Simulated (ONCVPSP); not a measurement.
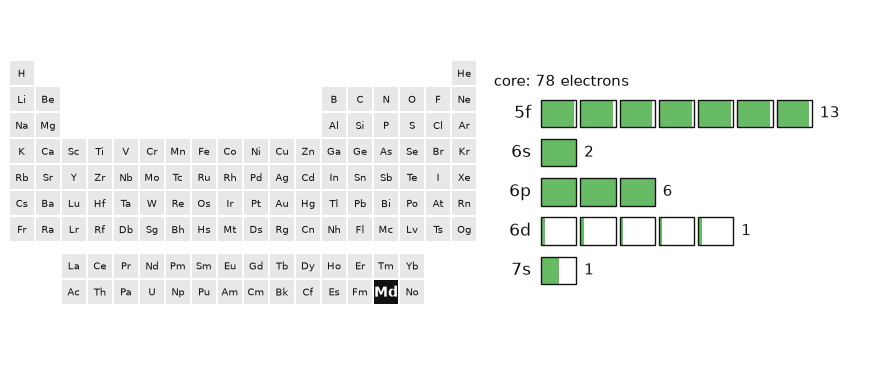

*Left, the place of mendelevium in the periodic table; right, the valence shells of the reference configuration: a box for each of the 2l + 1 orbitals, shaded by the share of the shell that is filled, with the electron count at the right.*

# Pseudopotential generation for Md

- system: mendelevium (Md, Z = 101), core [Xe] 4f14 5d10, reference valence 5f13 6s2 6p6 6d1 7s1, valence charge 23.
- method: ONCV potential, PBE, scalar-relativistic, made with ONCVPSP 4.0.1

### The input
```
# ATOM AND REFERENCE CONFIGURATION
# atsym  z   nc   nv     iexc    psfile
  Md 101.00   13    5        4      upf
#
#   n    l    f
    1    0    2.00
    2    0    2.00
    2    1    6.00
    3    0    2.00
    3    1    6.00
    3    2   10.00
    4    0    2.00
    4    1    6.00
    4    2   10.00
    4    3   14.00
    5    0    2.00
    5    1    6.00
    5    2   10.00
    5    3   13.00
    6    0    2.00
    6    1    6.00
    6    2    1.00
    7    0    1.00
#
# PSEUDOPOTENTIAL AND OPTIMIZATION
# lmax
    3
#
#   l,   rc,      ep,       ncon, nbas, qcut
    0    2.35    0.00    4    8    4.90
    1    2.55    0.00    4    7    6.10
    2    4.00    0.00    3    8    3.40
    3    1.55    0.00    5   10   11.90
#
# LOCAL POTENTIAL
# lloc, lpopt,  rc(5),   dvloc0
    3    5    1.55    0.00
#
# VANDERBILT-KLEINMAN-BYLANDER PROJECTORs
# l, nproj, debl
    0    2    3.30
    1    2    3.10
    2    2    2.90
    3    0    3.00
#
# MODEL CORE CHARGE
# icmod, fcfact, rcfact
    0    0.00    0.00
#
# LOG DERIVATIVE ANALYSIS
# epsh1, epsh2, depsh
   -4.00    5.00    0.02
#
# OUTPUT GRID
# rlmax, drl
    6.00    0.01
#
# TEST CONFIGURATIONS
# ncnf
    4
# nvcnf
#   n    l    f
    5
    5    3   13.00
    6    0    2.00
    6    1    6.00
    6    2    0.00
    7    0    2.00
#
    5
    5    3   13.00
    6    0    2.00
    6    1    6.00
    6    2    0.00
    7    0    1.00
#
    5
    5    3   13.00
    6    0    2.00
    6    1    6.00
    6    2    0.00
    7    0    0.00
#
    5
    5    3   14.00
    6    0    2.00
    6    1    6.00
    6    2    0.00
    7    0    0.00
#
```

Launched with:
```bash
oncvpsp.x < Md.dat > Md.out
```

### Output (extracts)
```
ONCVPSP  (Optimized Norm-Conservinng Vanderbilt PSeudopotential)
scalar-relativistic version 4.0.1

#   n    l    f        energy (Ha)
    1    0    2.00    -5.3908707E+03
    2    0    2.00    -1.0459081E+03
    2    1    6.00    -8.3401557E+02
    3    0    2.00    -2.7158840E+02
    3    1    6.00    -2.1408600E+02
    3    2   10.00    -1.7183303E+02
    4    0    2.00    -7.2740508E+01
    4    1    6.00    -5.4067584E+01
    4    2   10.00    -3.7964681E+01
    4    3   14.00    -2.1784298E+01
    5    0    2.00    -1.6743525E+01
    5    1    6.00    -1.0748580E+01
    5    2   10.00    -5.2111541E+00
    5    3   13.00    -2.0852209E-01
    6    0    2.00    -2.2886081E+00
    6    1    6.00    -9.3907787E-01
    6    2    1.00    -2.5061221E-02
    7    0    1.00    -1.6119015E-01

Reference configufation results
  iterations    30
  all-electron total energy (Ha)   -3.56538661D+04

Begin loop to  construct optimized pseudo wave functions
and semi-local pseudopoentials for all angular momenta

Calculating optimized projector #   1

 for l=   0

    Fraction of norm inside rc  0.988811
    Optimizing pswf for qcut=   4.90 a_B^-1,  ecut=  12.00 Ha
    Residual kinetic energy error=  4.55D-06 Ha

    Energy error per electron        Cutoff
         Ha          eV             Ha
         0.01000     0.27211        3.53
         0.00100     0.02721        5.25
         0.00010     0.00272        9.15
         0.00001     0.00027       11.50

Calculating optimized projector #   2

 for l=   0

    Fraction of norm inside rc  0.117252
    Optimizing pswf for qcut=   4.90 a_B^-1,  ecut=  12.00 Ha
    Residual kinetic energy error=  2.06D-05 Ha

    Energy error per electron        Cutoff
         Ha          eV             Ha
         0.01000     0.27211        2.82
         0.00100     0.02721        6.86
         0.00010     0.00272       10.33
         0.00001     0.00027       16.53

   Wellstate for l =  1  n =  9
     eigenvalue =   2.1609
     asymptotic potential =   2.6609
     half-point radius =  4.9406

Calculating optimized projector #   1

 for l=   1

    Fraction of norm inside rc  0.942101
    Optimizing pswf for qcut=   6.10 a_B^-1,  ecut=  18.58 Ha
    Residual kinetic energy error=  3.14D-08 Ha

    Energy error per electron        Cutoff
         Ha          eV             Ha
         0.01000     0.27211        5.28
         0.00100     0.02721        6.81
         0.00010     0.00272        8.40
         0.00001     0.00027       11.73

Calculating optimized projector #   2

 for l=   1

    Fraction of norm inside rc  0.160133
    Optimizing pswf for qcut=   6.10 a_B^-1,  ecut=  18.58 Ha
    Residual kinetic energy error=  1.14D-06 Ha

    Energy error per electron        Cutoff
         Ha          eV             Ha
         0.01000     0.27211        5.35
         0.00100     0.02721       10.48
         0.00010     0.00272       14.45
         0.00001     0.00027       16.60

   Wellstate for l =  2  n = 11
     eigenvalue =   2.8749
     asymptotic potential =   3.3749
     half-point radius =  7.2664

Calculating optimized projector #   1

 for l=   2

    Fraction of norm inside rc  0.522037
    Optimizing pswf for qcut=   3.40 a_B^-1,  ecut=   5.78 Ha
    Residual kinetic energy error=  1.73D-06 Ha

    Energy error per electron        Cutoff
         Ha          eV             Ha
         0.01000     0.27211        2.77
         0.00100     0.02721        3.79
         0.00010     0.00272        4.69
         0.00001     0.00027        5.44

Calculating optimized projector #   2

 for l=   2

    Fraction of norm inside rc  0.192654
    Optimizing pswf for qcut=   3.40 a_B^-1,  ecut=   5.78 Ha
    Residual kinetic energy error=  8.74D-04 Ha

    Energy error per electron        Cutoff
         Ha          eV             Ha
         0.01000     0.27211        5.14
         0.00100     0.02721        5.93
         0.00010     0.00272       20.19
         0.00001     0.00027       42.00

Calculating optimized projector #   1

 for l=   3

    Fraction of norm inside rc  0.846095
    Optimizing pswf for qcut=  11.90 a_B^-1,  ecut=  70.80 Ha
    Residual kinetic energy error=  3.41D-06 Ha

    Energy error per electron        Cutoff
         Ha          eV             Ha
         0.01000     0.27211       49.08
         0.00100     0.02721       57.00
         0.00010     0.00272       62.85
         0.00001     0.00027       68.67

Construct Vanderbilt / Kleinmman-Bylander projectors

B matrix Hermiticity error, ll=   0
   1   2    2.5053E-04

  Orthonormal projector coefficients  1.7678E+01  1.8340E+00

B matrix Hermiticity error, ll=   1
   1   2    3.2635E-04

  Orthonormal projector coefficients  1.4240E+01  1.0288E+00

B matrix Hermiticity error, ll=   2
   1   2    8.7486E-05

  Orthonormal projector coefficients  7.4396E+00 -5.6038E-01

Pseudoatom total energy -182.467461

Diagnostic tests using Vanderbilt-Kleinman-Bylander pseudopotentials
  1 or more projectors used as specified by nproj input data

   l    rcore       rmatch      e in        delta e   norm test  slope test

   0   2.3509127   2.4222915  -2.2886081   0.0000019   1.0002486   1.0002306
   0   2.3509127   2.4222915  -0.1611902   0.0000006   1.0000194   1.0000146

   1   2.5562789   2.6338931  -0.9390779  -0.0000019   0.9999670   0.9999647
   1   2.5562789   2.6338931   2.1609221   0.0000123   1.0001215   1.0001215

   2   4.0036563   4.1252160  -0.0250612  -0.0000045   0.9999758   0.9997802
   2   4.0036563   4.1252160   2.8749388   0.0002996   1.0001426   1.0001426

   3   1.5558791   1.6031189  -0.2085221  -0.0000005   0.9999996   1.0000033

 Testing for bound ghosts
   n   l    E NL Schr. Eq   E Basis Diag.   E Cutoff

       0                       -6.175459     48.12  WARNING - GHOST(-)
   1   0       -2.288606       -2.288306     48.12
   2   0       -0.161190       -0.147127     48.12

   2   1       -0.939080       -0.937836     34.34

   3   2       -0.025066       -0.022917     21.45

 Testing for highly-localized positive-energy ghosts
       l    <radius>/rc     E Basis Diag.   E Cutoff

       1        0.193753       -0.348328     34.34  WARNING - GHOST(+)

       2        0.412641        0.295213     21.45  WARNING - GHOST(+)

Test configuration 0

   n   l     f        eae           eps        diff
   1   0  2.0000-5390.87072352
   2   0  2.0000-1045.90812803
   2   1  6.0000 -834.01556937
   3   0  2.0000 -271.58839693
   3   1  6.0000 -214.08599974
   3   2 10.0000 -171.83303277
   4   0  2.0000  -72.74050813
   4   1  6.0000  -54.06758395
   4   2 10.0000  -37.96468064
   4   3 14.0000  -21.78429802
   5   0  2.0000  -16.74352537
   5   1  6.0000  -10.74857978
   5   2 10.0000   -5.21115410
   5   3 13.0000   -0.20852209   -0.20852259   -4.94D-07
   6   0  2.0000   -2.28860813   -2.28860620    1.94D-06
   6   1  6.0000   -0.93907787   -0.93907975   -1.87D-06
   6   2  1.0000   -0.02506122   -0.02506568   -4.46D-06
   7   0  1.0000   -0.16119015   -0.16118954    6.13D-07

    Total energies and differences
      AE_ref= -3.56538661D+04  AE_tst= -3.56538661D+04  dif=  0.00D+00
      PS_ref= -1.82467461D+02  PS_tst= -1.82467461D+02  dif=  1.14D-12
      PSP excitation error= -1.14D-12

Test configuration 1

   n   l     f        eae           eps        diff
   1   0  2.0000-5390.85750574
   2   0  2.0000-1045.89618287
   2   1  6.0000 -834.00363976
   3   0  2.0000 -271.57640343
   3   1  6.0000 -214.07400269
   3   2 10.0000 -171.82111913
   4   0  2.0000  -72.72851340
   4   1  6.0000  -54.05561797
   4   2 10.0000  -37.95274994
   4   3 14.0000  -21.77234377
   5   0  2.0000  -16.73182361
   5   1  6.0000  -10.73702552
   5   2 10.0000   -5.19999247
   5   3 13.0000   -0.19793463   -0.19441676    3.52D-03
   6   0  2.0000   -2.27891998   -2.27485688    4.06D-03
   6   1  6.0000   -0.92818090   -0.92590739    2.27D-03
   7   0  2.0000   -0.15017472   -0.14991257    2.62D-04

    Total energies and differences
      AE_ref= -3.56538661D+04  AE_tst= -3.56540022D+04  dif= -1.36D-01
      PS_ref= -1.82467461D+02  PS_tst= -1.82603720D+02  dif= -1.36D-01
      PSP excitation error=  2.13D-04

Test configuration 2

psatom: WARNING lschvkbb convergence error n,l,iter=   3   2  50
ea(ii),et,emin,emax -2.036066E-01 -2.097588E-01 -2.097588E-01 -2.097588E-01
run_config: WARNING for fully non-local PS atom, stg. 1
 WARNING no output for configuration 3

Test configuration 3

psatom: WARNING lschvkbb convergence error n,l,iter=   3   2   3
ea(ii),et,emin,emax -2.506568E-02 -2.757225E-02 -2.757225E-02 -2.757225E-02
run_config: WARNING for fully non-local PS atom, stg. 1
 WARNING no output for configuration 4

Test configuration 4

   n   l     f        eae           eps        diff
   1   0  2.0000-5390.89615109
   2   0  2.0000-1045.92562762
   2   1  6.0000 -834.03329837
   3   0  2.0000 -271.59694286
   3   1  6.0000 -214.09444362
   3   2 10.0000 -171.84179577
   4   0  2.0000  -72.74932956
   4   1  6.0000  -54.07656953
   4   2 10.0000  -37.97359263
   4   3 14.0000  -21.79234275
   5   0  2.0000  -16.75275506
   5   1  6.0000  -10.76044361
   5   2 10.0000   -5.22856728
   5   3 14.0000   -0.25609061   -0.25407376    2.02D-03
   6   0  2.0000   -2.34899798   -2.33618019    1.28D-02
   6   1  6.0000   -1.03144800   -1.02542019    6.03D-03

    Total energies and differences
      AE_ref= -3.56538661D+04  AE_tst= -3.56537770D+04  dif=  8.91D-02
      PS_ref= -1.82467461D+02  PS_tst= -1.82374966D+02  dif=  9.25D-02
      PSP excitation error= -3.38D-03
```

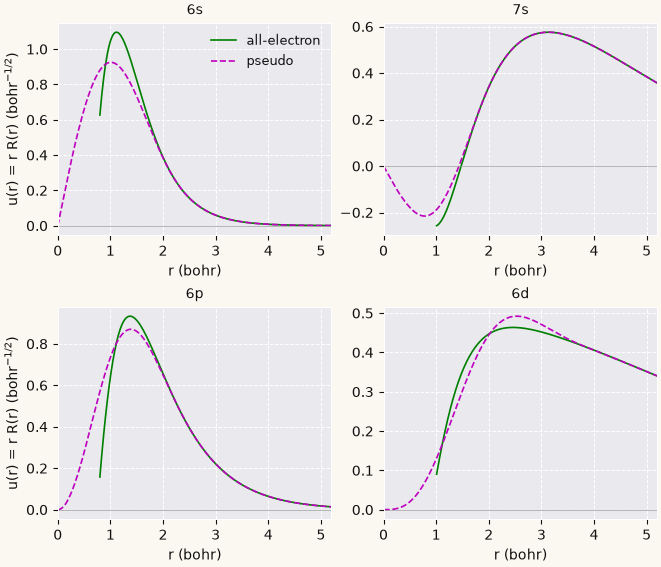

*All-electron valence functions (solid) with their pseudo partners (dashed). The innermost oscillations of some all-electron curves aren't drawn. Reference configuration 5f13 6s2 6p6 6d1 7s1.*

- Matching radii: 6s at 2.35 bohr; 7s at 2.35 bohr; 6p at 2.55 bohr; 6d at 4.00 bohr. The curves merge smoothly, so the plot gives these only roughly.
- Nodes of the pseudo-waves: 6s has no node; 7s has a node at about 1.4 bohr; 6p has no node; 6d has no node. A node in 7s is expected, since a lower shell of the same l is also in the valence and the two must stay orthogonal.
- Cutoffs needed: 57 Ha (loose) and 63 Ha (tight), as the cutoffs at which the residual kinetic energy of the hardest occupied pseudo-wave falls to 1 and 0.1 mHa per electron. The potential isn't sound: its ghost test gives GHOST(-) flagged for s at -168.0 eV; GHOST(+) flagged for p at -9.5 eV, d at 8.0 eV.

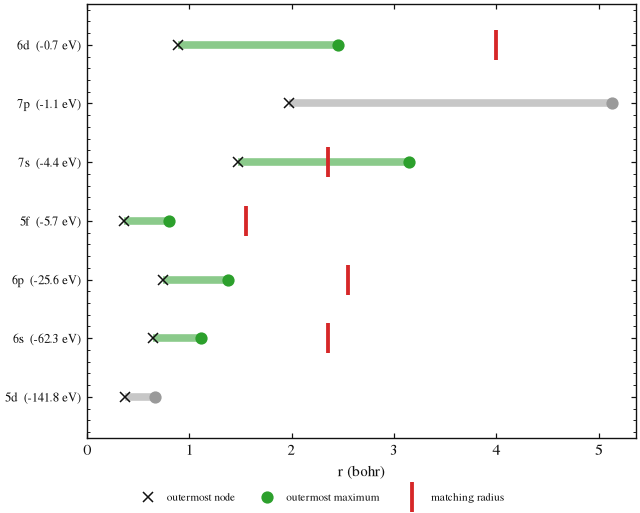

*Outer shells of the all-electron reference atom: each bar runs from the outermost node (or the nucleus) to the outermost maximum of u(r); the tick is the radius chosen for the pseudo-wave. Shells without a tick have no pseudo-wave of their own. Levels, nodes and maxima are from ld1.x, scalar-relativistic.*

- Radii against the shells: 6s: 2.35 bohr, outside the maximum; 6p: 2.55 bohr, outside the maximum; 5f: 1.55 bohr, outside the maximum; 7s: 2.35 bohr, between node and maximum; 6d: 4.00 bohr, outside the maximum.

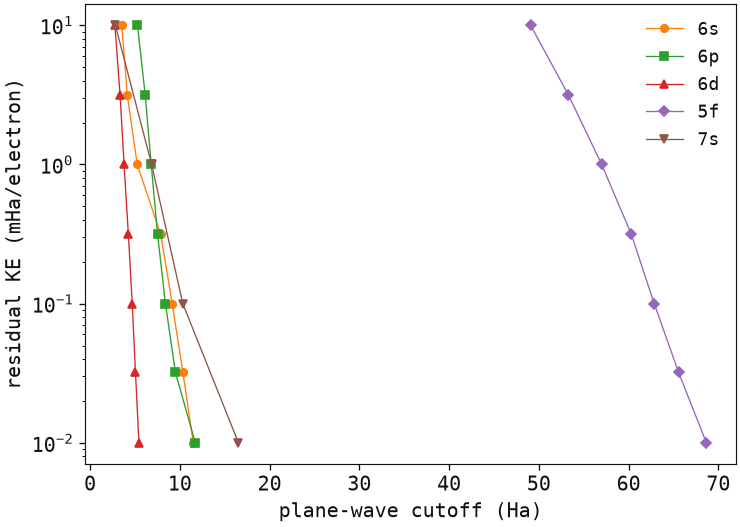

*Residual kinetic energy of the pseudo-waves (the first of each channel, and further valence shells) beyond the plane-wave cutoff, as the generator prints it.*

- Hardest wave at 1 mHa per electron: 5f, with rc = 1.55 bohr and qcut = 11.9 1/bohr. The optimisation minimises, but can't always remove, the kinetic energy above qcut²/2 = 70.8 Ha, and a larger rc would as a rule soften the wave at some cost in transferability.
- Cutoffs for 1 mHa per electron: 5f: 57 Ha; 7s: 6.9 Ha; 6p: 6.8 Ha; 6s: 5.3 Ha; 6d: 3.8 Ha.
- Cutoffs for the occupied states: 57 Ha for 1 mHa and 63 Ha for 0.1 mHa per electron. The first is set by 5f.

### Summary

- outcome: generated, with a ghost state
- cutoffs needed: 57 Ha and 63 Ha (the cutoffs at which the residual kinetic energy of the hardest occupied pseudo-wave falls to 1 and 0.1 mHa per electron)
- ghost test: GHOST(-) flagged for s at -168.0 eV; GHOST(+) flagged for p at -9.5 eV, d at 8.0 eV
- configuration tests: 2 of 4 tests not solved
- largest excitation error among the tests solved: -92 meV (all-electron minus pseudo) for 5f14 6s2 6p6 6d0 7s0
- range over which the phases arctan(r R′/R) at the test radius agree within 0.05 rad (a looser test near the poles than one of phase shifts): s: up to about 3.5 Ha; p: up to about -0.4 Ha; d: not judged, since its reference level lies on a steep step; f: up to about 1.6 Ha
- hardware: 1 CPU thread, shared host
- wall time: 5.2 s

### Notes

The potential has a bound ghost state, so it can't be used as it stands. Warnings of the program, in the generation or the tests: psatom: WARNING lschvkbb convergence error n,l,iter= 3 2 3; psatom: WARNING lschvkbb convergence error n,l,iter= 3 2 50.
